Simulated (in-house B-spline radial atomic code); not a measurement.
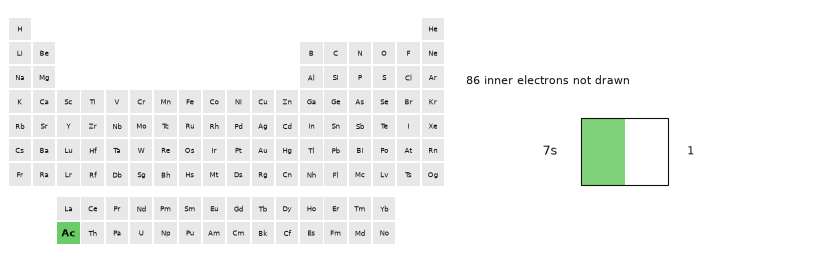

Fig. 1: Left, the place of actinium in the periodic table; right, the outer shells as the input fills them: a box for each of the 2l + 1 orbitals, shaded by the share of the shell that is filled, with the electron count at the right.

## Ac²⁺: RPA and GW calculation

Ac²⁺, configuration [Rn] 7s1, inside a hard wall of radius 6 bohr. Level asked for: RPA, second-order and SOSEX correlation energies and G0W0 (contour deformation) on a scalar-relativistic (spin-free one-electron X2C) mean field, all electrons, B-spline basis (in-house B-spline radial atomic code).

**The input**
```
Z = 89
electrons = 87.0
configuration = [Rn] 7s1
hamiltonian = x2c
method = pbe,pbe
lmax = 9
wall_radius = 6
rms_radius = 5.669742287528599
spin_polarised = True
box_radius = 6
intervals = 64
```

Hardware: 1 thread of AMD EPYC (Zen 5), 128 GiB of memory available, shared host.

Launched within a batch (the task file carries these settings):
```bash
python <driver script> task.json out
```

The program writes its results to a structured record and prints no log; tables and figures of this report are taken from that record.

**What the run reported**

| quantity | value |
| --- | --- |
| outcome | refused by the program |

**Diagnosis**

The program refused the input; the driver noted: an empty level lies below or at an occupied one.

Cost: the calculation behind this lasted 0.3 s of wall time on one thread of AMD EPYC 9R45 (Zen 5). The machine was shared with other jobs.
